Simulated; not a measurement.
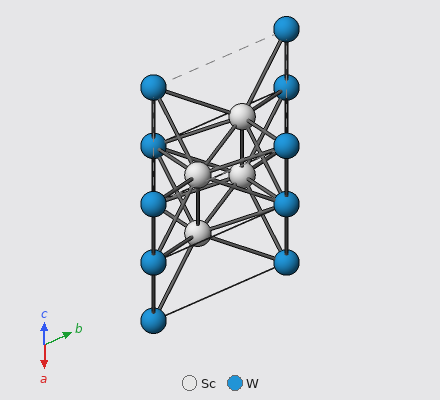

The structure, seen along [102]; the drawing may span several cells.

Given this structure, the geometry relaxed with DFT PBE, scalar-relativistic, plane waves, PAW; the starting structure was generated, so it need not be a known form of this composition, written in its standard cell:

```
Sc W
1.0
     4.86701    0.00000    0.00000
    -2.43351    4.21496    0.00000
     0.00000    0.00000    2.84059
Sc W
2 1
Direct
  0.33333 0.66667 0.50000
  0.66667 0.33333 0.50000
  0.00000 0.00000 0.00000
```

Q: Predict the [102] zone-axis pattern (200 kV, kinematic, B = 0.5 Å²).

A: The spots form a rectangular net whose two shortest vectors correspond to d = 4.21 Å and 1.85 Å, 90.0° apart. They are 0 -1 0 and -2 1 1 (itself too weak to see). The pattern has symmetry 2mm. Reflections such as 2 -1 -1 are allowed by the space group alone, but for these atoms absent or too weak to see.

Strongest reflections with d > 0.80 Å, one of each family (|F|² from tabulated Gaussian fits of the electron scattering factors, times a small damping for the curvature of the Ewald sphere):

```csv
hkl,d (Å),I (strongest = 100)
0 3 0,1.405,100
2 0 -1,1.693,89
2 1 -1,1.389,57
4 -2 -2,0.924,30
0 1 0,4.215,26
2 3 -1,0.915,18
```

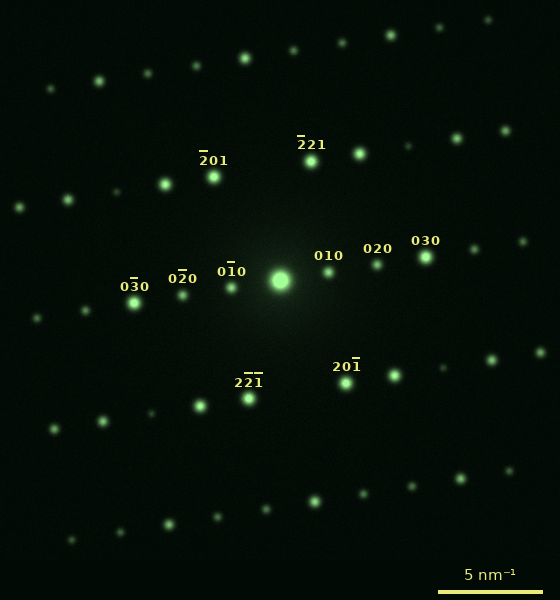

Calculated pattern, seen from the source side with [102] pointing towards the source.

The PBE cell relaxation behind this (3 atoms in its input) took 45 s of wall time on one thread (processor not recorded). The program was a development build.
